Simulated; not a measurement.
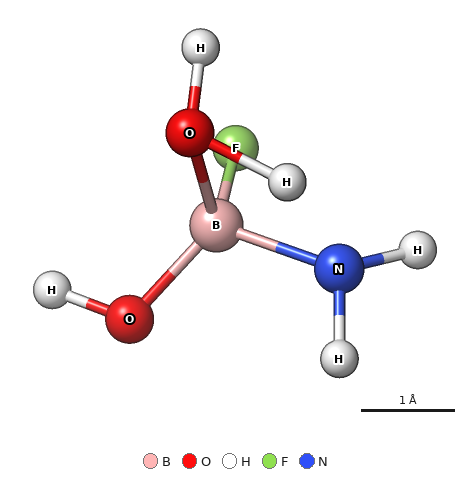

**Figure 1.** The structure as given in the input (ball-and-stick view, seen at a tilt).

# Run report: BNH$_{5}$O$_{2}$F, molecular dynamics (part 1 of 3)

- system: BNH$_{5}$O$_{2}$F
- method: RKS B3LYP-D4/def2-SVP

It belongs to a series of runs on one base structure; here: dynamics from the highest image of the converged band.

The input
```yaml
crystal:
  periodic: [false, false, false]
  atoms:
    - { symbol: B, position_ang: [0.165449, 0.369201, 0.129123] }
    - { symbol: O, position_ang: [-0.20026, -0.262773, 1.604402] }
    - { symbol: H, position_ang: [-1.090746, -0.64369, 1.586535] }
    - { symbol: O, position_ang: [1.451266, 0.052524, -0.285536] }
    - { symbol: H, position_ang: [1.517307, -0.859683, -0.590181] }
    - { symbol: F, position_ang: [-0.902434, 0.040336, -0.68538] }
    - { symbol: "N", position_ang: [0.060432, 1.810074, 0.727971] }
    - { symbol: H, position_ang: [0.94151, 2.320656, 0.763391] }
    - { symbol: H, position_ang: [-0.665598, 2.396307, 0.319742] }
    - { symbol: H, position_ang: [-0.238324, 0.928549, 1.697031] }
basis:
  gaussian: { orbitals: def2-SVP }
hamiltonian:
  xc: b3lyp
  dispersion: d4
md:
  timestep: 0.5
  n_steps: 200
  ensemble: nve
  temperature: 300.0
  initial_velocities: maxwell_boltzmann
  seed: 8474
```

Run as:
```bash
dft run input.yaml --threads 2 --pin off --max-ram 3072MiB --backend cpu --events-out ev --progress --plain --runs-dir out
```

The program's output
```
Engine: dft, aarch64-unknown-linux-gnu
Functional definition: B3LYP
  parameter a0 = 0.2
  parameter ax = 0.72
  parameter ac = 0.81
  exchange = (1 - a0 - ax)*slater_x + ax*b88_x + a0*exact_x
  correlation = (1 - ac)*vwn_rpa_c + ac*lyp_c
1024 factors; integrals over basis functions are off by at most 3.3e-4 eV
mean field evaluation 1: about -9045.2996 eV, gradient 7.7e1 eV
mean field evaluation 2: about -9035.8849 eV, gradient 1.0e2 eV
mean field evaluation 4: about -9055.6683 eV, gradient 4.0e0 eV
mean field evaluation 8: about -9055.7378 eV, gradient 2.3e-1 eV
mean field -9055.73791915 eV, -332.7922303290 hartree, gradient 4.9e-5 eV, S^2 0.000000; 0 other end points of the search recorded, 0 dependent functions left out
the calculation of the forces begins
reference -9055.73812817 eV, -332.7922380105 hartree; 21, 21 occupied and 74, 74 virtual orbitals, 1024 factors
md step     0: t =     0.00 fs  T =   300.0 K  F+E_penalty+E_count = -9055.97669619 eV  E_kin = 0.310224 eV  conserved = -9055.66647219 eV  (25 SCF iters)
these checks for a lower state are left out or cut short: starts, cluster_reference, orbital_swaps, neighbouring_geometries, increment
1024 factors; integrals over basis functions are off by at most 3.2e-4 eV
mean field evaluation 16: about -9055.6848 eV, gradient 1.0e0 eV
mean field -9055.73256041 eV, -332.7920333991 hartree, gradient 6.9e-6 eV, S^2 0.000000; 0 other end points of the search recorded, 0 dependent functions left out
the calculation of the forces begins
reference -9055.73276906 eV, -332.7920410668 hartree; 21, 21 occupied and 74, 74 virtual orbitals, 1024 factors
md step     1: t =     0.50 fs  T =   294.9 K  F+E_penalty+E_count = -9055.97133354 eV  E_kin = 0.304931 eV  conserved = -9055.66640298 eV  (31 SCF iters, 3 dispersion substeps)
[... from here on the SCF iterations and repeated set-up lines of each step are left out, up to the last step ...]
md step     2: t =     1.00 fs  T =   280.9 K  F+E_penalty+E_count = -9055.95665209 eV  E_kin = 0.290520 eV  conserved = -9055.66613182 eV  (31 SCF iters, 3 dispersion substeps)
md step     3: t =     1.50 fs  T =   262.3 K  F+E_penalty+E_count = -9055.93698447 eV  E_kin = 0.271216 eV  conserved = -9055.66576895 eV  (31 SCF iters, 3 dispersion substeps)
md step     4: t =     2.00 fs  T =   244.2 K  F+E_penalty+E_count = -9055.91798437 eV  E_kin = 0.252487 eV  conserved = -9055.66549784 eV  (31 SCF iters, 3 dispersion substeps)
md step     5: t =     2.50 fs  T =   230.5 K  F+E_penalty+E_count = -9055.90384546 eV  E_kin = 0.238388 eV  conserved = -9055.66545742 eV  (31 SCF iters, 3 dispersion substeps)
md step     6: t =     3.00 fs  T =   222.0 K  F+E_penalty+E_count = -9055.89522942 eV  E_kin = 0.229591 eV  conserved = -9055.66563794 eV  (31 SCF iters, 3 dispersion substeps)
md step     7: t =     3.50 fs  T =   216.1 K  F+E_penalty+E_count = -9055.88940225 eV  E_kin = 0.223509 eV  conserved = -9055.66589338 eV  (31 SCF iters, 3 dispersion substeps)
md step     8: t =     4.00 fs  T =   209.2 K  F+E_penalty+E_count = -9055.88240339 eV  E_kin = 0.216347 eV  conserved = -9055.66605647 eV  (31 SCF iters, 3 dispersion substeps)
md step     9: t =     4.50 fs  T =   198.8 K  F+E_penalty+E_count = -9055.87159227 eV  E_kin = 0.205549 eV  conserved = -9055.66604368 eV  (31 SCF iters, 3 dispersion substeps)
md step    10: t =     5.00 fs  T =   184.8 K  F+E_penalty+E_count = -9055.85700184 eV  E_kin = 0.191127 eV  conserved = -9055.66587488 eV  (31 SCF iters, 3 dispersion substeps)
md step    11: t =     5.50 fs  T =   169.7 K  F+E_penalty+E_count = -9055.84111593 eV  E_kin = 0.175484 eV  conserved = -9055.66563209 eV  (31 SCF iters, 3 dispersion substeps)
md step    12: t =     6.00 fs  T =   156.9 K  F+E_penalty+E_count = -9055.82764871 eV  E_kin = 0.162242 eV  conserved = -9055.66540634 eV  (31 SCF iters, 3 dispersion substeps)
md step    13: t =     6.50 fs  T =   149.7 K  F+E_penalty+E_count = -9055.82011875 eV  E_kin = 0.154852 eV  conserved = -9055.66526637 eV  (31 SCF iters, 3 dispersion substeps)
md step    14: t =     7.00 fs  T =   150.4 K  F+E_penalty+E_count = -9055.82073246 eV  E_kin = 0.155484 eV  conserved = -9055.66524890 eV  (31 SCF iters, 3 dispersion substeps)
md step    15: t =     7.50 fs  T =   159.0 K  F+E_penalty+E_count = -9055.82977242 eV  E_kin = 0.164414 eV  conserved = -9055.66535812 eV  (31 SCF iters, 3 dispersion substeps)
md step    16: t =     8.00 fs  T =   174.0 K  F+E_penalty+E_count = -9055.84551651 eV  E_kin = 0.179948 eV  conserved = -9055.66556837 eV  (27 SCF iters, 3 dispersion substeps)
md step    17: t =     8.50 fs  T =   192.3 K  F+E_penalty+E_count = -9055.86466321 eV  E_kin = 0.198838 eV  conserved = -9055.66582475 eV  (31 SCF iters, 3 dispersion substeps)
md step    18: t =     9.00 fs  T =   210.0 K  F+E_penalty+E_count = -9055.88323479 eV  E_kin = 0.217187 eV  conserved = -9055.66604747 eV  (31 SCF iters, 3 dispersion substeps)
md step    19: t =     9.50 fs  T =   224.1 K  F+E_penalty+E_count = -9055.89785441 eV  E_kin = 0.231704 eV  conserved = -9055.66615009 eV  (31 SCF iters, 3 dispersion substeps)
md step    20: t =    10.00 fs  T =   233.1 K  F+E_penalty+E_count = -9055.90708281 eV  E_kin = 0.241005 eV  conserved = -9055.66607739 eV  (31 SCF iters, 3 dispersion substeps)
md step    21: t =    10.50 fs  T =   238.2 K  F+E_penalty+E_count = -9055.91220994 eV  E_kin = 0.246354 eV  conserved = -9055.66585581 eV  (31 SCF iters, 3 dispersion substeps)
md step    22: t =    11.00 fs  T =   242.9 K  F+E_penalty+E_count = -9055.91678559 eV  E_kin = 0.251176 eV  conserved = -9055.66560998 eV  (31 SCF iters, 3 dispersion substeps)
md step    23: t =    11.50 fs  T =   250.6 K  F+E_penalty+E_count = -9055.92468873 eV  E_kin = 0.259182 eV  conserved = -9055.66550657 eV  (30 SCF iters, 3 dispersion substeps)
md step    24: t =    12.00 fs  T =   263.0 K  F+E_penalty+E_count = -9055.93763408 eV  E_kin = 0.271998 eV  conserved = -9055.66563638 eV  (30 SCF iters, 3 dispersion substeps)
md step    25: t =    12.50 fs  T =   278.4 K  F+E_penalty+E_count = -9055.95383549 eV  E_kin = 0.287900 eV  conserved = -9055.66593510 eV  (30 SCF iters, 3 dispersion substeps)
md step    26: t =    13.00 fs  T =   292.8 K  F+E_penalty+E_count = -9055.96895569 eV  E_kin = 0.302731 eV  conserved = -9055.66622452 eV  (30 SCF iters, 3 dispersion substeps)
md step    27: t =    13.50 fs  T =   302.1 K  F+E_penalty+E_count = -9055.97875113 eV  E_kin = 0.312416 eV  conserved = -9055.66633520 eV  (29 SCF iters, 3 dispersion substeps)
md step    28: t =    14.00 fs  T =   305.0 K  F+E_penalty+E_count = -9055.98161490 eV  E_kin = 0.315407 eV  conserved = -9055.66620839 eV  (29 SCF iters, 3 dispersion substeps)
md step    29: t =    14.50 fs  T =   303.3 K  F+E_penalty+E_count = -9055.97950105 eV  E_kin = 0.313588 eV  conserved = -9055.66591257 eV  (30 SCF iters, 3 dispersion substeps)
md step    30: t =    15.00 fs  T =   301.1 K  F+E_penalty+E_count = -9055.97691195 eV  E_kin = 0.311315 eV  conserved = -9055.66559659 eV  (30 SCF iters, 3 dispersion substeps)
md step    31: t =    15.50 fs  T =   302.9 K  F+E_penalty+E_count = -9055.97865851 eV  E_kin = 0.313249 eV  conserved = -9055.66540962 eV  (30 SCF iters, 3 dispersion substeps)
md step    32: t =    16.00 fs  T =   311.6 K  F+E_penalty+E_count = -9055.98760354 eV  E_kin = 0.322175 eV  conserved = -9055.66542844 eV  (30 SCF iters, 3 dispersion substeps)
md step    33: t =    16.50 fs  T =   326.7 K  F+E_penalty+E_count = -9056.00348548 eV  E_kin = 0.337857 eV  conserved = -9055.66562897 eV  (30 SCF iters, 3 dispersion substeps)
md step    34: t =    17.00 fs  T =   345.6 K  F+E_penalty+E_count = -9056.02325458 eV  E_kin = 0.357338 eV  conserved = -9055.66591644 eV  (27 SCF iters, 3 dispersion substeps)
md step    35: t =    17.50 fs  T =   363.9 K  F+E_penalty+E_count = -9056.04250126 eV  E_kin = 0.376319 eV  conserved = -9055.66618238 eV  (30 SCF iters, 3 dispersion substeps)
md step    36: t =    18.00 fs  T =   377.9 K  F+E_penalty+E_count = -9056.05713701 eV  E_kin = 0.390792 eV  conserved = -9055.66634536 eV  (30 SCF iters, 3 dispersion substeps)
md step    37: t =    18.50 fs  T =   385.2 K  F+E_penalty+E_count = -9056.06469764 eV  E_kin = 0.398338 eV  conserved = -9055.66636014 eV  (30 SCF iters, 3 dispersion substeps)
md step    38: t =    19.00 fs  T =   385.7 K  F+E_penalty+E_count = -9056.06507483 eV  E_kin = 0.398857 eV  conserved = -9055.66621733 eV  (30 SCF iters, 3 dispersion substeps)
md step    39: t =    19.50 fs  T =   381.7 K  F+E_penalty+E_count = -9056.06063685 eV  E_kin = 0.394682 eV  conserved = -9055.66595517 eV  (30 SCF iters, 3 dispersion substeps)
md step    40: t =    20.00 fs  T =   377.0 K  F+E_penalty+E_count = -9056.05555349 eV  E_kin = 0.389876 eV  conserved = -9055.66567746 eV  (30 SCF iters, 3 dispersion substeps)
md step    41: t =    20.50 fs  T =   375.8 K  F+E_penalty+E_count = -9056.05413307 eV  E_kin = 0.388600 eV  conserved = -9055.66553283 eV  (30 SCF iters, 3 dispersion substeps)
md step    42: t =    21.00 fs  T =   380.0 K  F+E_penalty+E_count = -9056.05855866 eV  E_kin = 0.392925 eV  conserved = -9055.66563335 eV  (29 SCF iters, 3 dispersion substeps)
md step    43: t =    21.50 fs  T =   388.1 K  F+E_penalty+E_count = -9056.06725884 eV  E_kin = 0.401299 eV  conserved = -9055.66595946 eV  (30 SCF iters, 3 dispersion substeps)
md step    44: t =    22.00 fs  T =   395.5 K  F+E_penalty+E_count = -9056.07527166 eV  E_kin = 0.408929 eV  conserved = -9055.66634306 eV  (29 SCF iters, 3 dispersion substeps)
md step    45: t =    22.50 fs  T =   396.7 K  F+E_penalty+E_count = -9056.07680931 eV  E_kin = 0.410250 eV  conserved = -9055.66655921 eV  (30 SCF iters, 3 dispersion substeps)
md step    46: t =    23.00 fs  T =   388.9 K  F+E_penalty+E_count = -9056.06866103 eV  E_kin = 0.402201 eV  conserved = -9055.66646044 eV  (30 SCF iters, 3 dispersion substeps)
md step    47: t =    23.50 fs  T =   373.6 K  F+E_penalty+E_count = -9056.05241151 eV  E_kin = 0.386342 eV  conserved = -9055.66606989 eV  (30 SCF iters, 3 dispersion substeps)
md step    48: t =    24.00 fs  T =   356.3 K  F+E_penalty+E_count = -9056.03406496 eV  E_kin = 0.368485 eV  conserved = -9055.66557972 eV  (30 SCF iters, 3 dispersion substeps)
md step    49: t =    24.50 fs  T =   344.2 K  F+E_penalty+E_count = -9056.02112198 eV  E_kin = 0.355880 eV  conserved = -9055.66524194 eV  (30 SCF iters, 3 dispersion substeps)
md step    50: t =    25.00 fs  T =   341.9 K  F+E_penalty+E_count = -9056.01877964 eV  E_kin = 0.353573 eV  conserved = -9055.66520627 eV  (31 SCF iters, 3 dispersion substeps)
md step    51: t =    25.50 fs  T =   350.3 K  F+E_penalty+E_count = -9056.02765130 eV  E_kin = 0.362218 eV  conserved = -9055.66543312 eV  (31 SCF iters, 3 dispersion substeps)
md step    52: t =    26.00 fs  T =   366.1 K  F+E_penalty+E_count = -9056.04429058 eV  E_kin = 0.378534 eV  conserved = -9055.66575675 eV  (27 SCF iters, 3 dispersion substeps)
md step    53: t =    26.50 fs  T =   384.5 K  F+E_penalty+E_count = -9056.06364857 eV  E_kin = 0.397628 eV  conserved = -9055.66602049 eV  (31 SCF iters, 3 dispersion substeps)
md step    54: t =    27.00 fs  T =   401.7 K  F+E_penalty+E_count = -9056.08150828 eV  E_kin = 0.415355 eV  conserved = -9055.66615296 eV  (31 SCF iters, 3 dispersion substeps)
md step    55: t =    27.50 fs  T =   415.4 K  F+E_penalty+E_count = -9056.09570477 eV  E_kin = 0.429552 eV  conserved = -9055.66615238 eV  (31 SCF iters, 3 dispersion substeps)
md step    56: t =    28.00 fs  T =   425.7 K  F+E_penalty+E_count = -9056.10626095 eV  E_kin = 0.440222 eV  conserved = -9055.66603885 eV  (31 SCF iters, 3 dispersion substeps)
md step    57: t =    28.50 fs  T =   434.4 K  F+E_penalty+E_count = -9056.11506922 eV  E_kin = 0.449227 eV  conserved = -9055.66584256 eV  (31 SCF iters, 3 dispersion substeps)
md step    58: t =    29.00 fs  T =   444.5 K  F+E_penalty+E_count = -9056.12531670 eV  E_kin = 0.459686 eV  conserved = -9055.66563023 eV  (31 SCF iters, 3 dispersion substeps)
md step    59: t =    29.50 fs  T =   459.2 K  F+E_penalty+E_count = -9056.14033718 eV  E_kin = 0.474818 eV  conserved = -9055.66551937 eV  (31 SCF iters, 3 dispersion substeps)
md step    60: t =    30.00 fs  T =   479.8 K  F+E_penalty+E_count = -9056.16178009 eV  E_kin = 0.496155 eV  conserved = -9055.66562465 eV  (31 SCF iters, 3 dispersion substeps)
md step    61: t =    30.50 fs  T =   504.8 K  F+E_penalty+E_count = -9056.18794702 eV  E_kin = 0.521994 eV  conserved = -9055.66595329 eV  (31 SCF iters, 3 dispersion substeps)
md step    62: t =    31.00 fs  T =   529.4 K  F+E_penalty+E_count = -9056.21380038 eV  E_kin = 0.547450 eV  conserved = -9055.66635049 eV  (31 SCF iters, 3 dispersion substeps)
md step    63: t =    31.50 fs  T =   548.1 K  F+E_penalty+E_count = -9056.23334701 eV  E_kin = 0.566767 eV  conserved = -9055.66657996 eV  (32 SCF iters, 3 dispersion substeps)
md step    64: t =    32.00 fs  T =   557.7 K  F+E_penalty+E_count = -9056.24316869 eV  E_kin = 0.576677 eV  conserved = -9055.66649216 eV  (31 SCF iters, 3 dispersion substeps)
md step    65: t =    32.50 fs  T =   559.4 K  F+E_penalty+E_count = -9056.24461885 eV  E_kin = 0.578474 eV  conserved = -9055.66614473 eV  (31 SCF iters, 3 dispersion substeps)
md step    66: t =    33.00 fs  T =   558.1 K  F+E_penalty+E_count = -9056.24293469 eV  E_kin = 0.577167 eV  conserved = -9055.66576734 eV  (31 SCF iters, 3 dispersion substeps)
md step    67: t =    33.50 fs  T =   559.2 K  F+E_penalty+E_count = -9056.24382000 eV  E_kin = 0.578236 eV  conserved = -9055.66558385 eV  (31 SCF iters, 3 dispersion substeps)
md step    68: t =    34.00 fs  T =   565.2 K  F+E_penalty+E_count = -9056.25010303 eV  E_kin = 0.584457 eV  conserved = -9055.66564652 eV  (31 SCF iters, 3 dispersion substeps)
md step    69: t =    34.50 fs  T =   575.4 K  F+E_penalty+E_count = -9056.26089142 eV  E_kin = 0.595057 eV  conserved = -9055.66583425 eV  (31 SCF iters, 3 dispersion substeps)
md step    70: t =    35.00 fs  T =   587.3 K  F+E_penalty+E_count = -9056.27329435 eV  E_kin = 0.607301 eV  conserved = -9055.66599300 eV  (26 SCF iters, 3 dispersion substeps)
md step    71: t =    35.50 fs  T =   598.3 K  F+E_penalty+E_count = -9056.28472470 eV  E_kin = 0.618667 eV  conserved = -9055.66605779 eV  (30 SCF iters, 3 dispersion substeps)
md step    72: t =    36.00 fs  T =   607.2 K  F+E_penalty+E_count = -9056.29398491 eV  E_kin = 0.627928 eV  conserved = -9055.66605646 eV  (30 SCF iters, 3 dispersion substeps)
md step    73: t =    36.50 fs  T =   614.0 K  F+E_penalty+E_count = -9056.30097816 eV  E_kin = 0.634940 eV  conserved = -9055.66603853 eV  (30 SCF iters, 3 dispersion substeps)
md step    74: t =    37.00 fs  T =   618.9 K  F+E_penalty+E_count = -9056.30602490 eV  E_kin = 0.640009 eV  conserved = -9055.66601540 eV  (30 SCF iters, 3 dispersion substeps)
md step    75: t =    37.50 fs  T =   622.5 K  F+E_penalty+E_count = -9056.30965958 eV  E_kin = 0.643699 eV  conserved = -9055.66596047 eV  (30 SCF iters, 3 dispersion substeps)
md step    76: t =    38.00 fs  T =   625.8 K  F+E_penalty+E_count = -9056.31293798 eV  E_kin = 0.647079 eV  conserved = -9055.66585851 eV  (30 SCF iters, 3 dispersion substeps)
md step    77: t =    38.50 fs  T =   630.3 K  F+E_penalty+E_count = -9056.31755186 eV  E_kin = 0.651795 eV  conserved = -9055.66575671 eV  (30 SCF iters, 3 dispersion substeps)
md step    78: t =    39.00 fs  T =   637.6 K  F+E_penalty+E_count = -9056.32506233 eV  E_kin = 0.659310 eV  conserved = -9055.66575187 eV  (30 SCF iters, 3 dispersion substeps)
md step    79: t =    39.50 fs  T =   647.5 K  F+E_penalty+E_count = -9056.33549260 eV  E_kin = 0.669593 eV  conserved = -9055.66589981 eV  (30 SCF iters, 3 dispersion substeps)
md step    80: t =    40.00 fs  T =   658.0 K  F+E_penalty+E_count = -9056.34658714 eV  E_kin = 0.680456 eV  conserved = -9055.66613119 eV  (30 SCF iters, 3 dispersion substeps)
md step    81: t =    40.50 fs  T =   665.9 K  F+E_penalty+E_count = -9056.35488336 eV  E_kin = 0.688597 eV  conserved = -9055.66628631 eV  (30 SCF iters, 3 dispersion substeps)
md step    82: t =    41.00 fs  T =   669.0 K  F+E_penalty+E_count = -9056.35804234 eV  E_kin = 0.691783 eV  conserved = -9055.66625915 eV  (30 SCF iters, 3 dispersion substeps)
md step    83: t =    41.50 fs  T =   667.5 K  F+E_penalty+E_count = -9056.35637699 eV  E_kin = 0.690276 eV  conserved = -9055.66610082 eV  (30 SCF iters, 3 dispersion substeps)
md step    84: t =    42.00 fs  T =   663.6 K  F+E_penalty+E_count = -9056.35213484 eV  E_kin = 0.686175 eV  conserved = -9055.66596026 eV  (30 SCF iters, 3 dispersion substeps)
md step    85: t =    42.50 fs  T =   659.0 K  F+E_penalty+E_count = -9056.34737327 eV  E_kin = 0.681443 eV  conserved = -9055.66593003 eV  (30 SCF iters, 3 dispersion substeps)
md step    86: t =    43.00 fs  T =   654.3 K  F+E_penalty+E_count = -9056.34260699 eV  E_kin = 0.676636 eV  conserved = -9055.66597051 eV  (30 SCF iters, 3 dispersion substeps)
md step    87: t =    43.50 fs  T =   649.2 K  F+E_penalty+E_count = -9056.33732445 eV  E_kin = 0.671343 eV  conserved = -9055.66598107 eV  (30 SCF iters, 3 dispersion substeps)
```

Cost: the B3LYP-D4/def2-SVP dynamics run behind this (10 atoms in its input) took 6.8 min of wall time on 2 threads of Arm Neoverse V1, with a peak memory of 0.18 GiB. The host was shared, and the program was a development build.
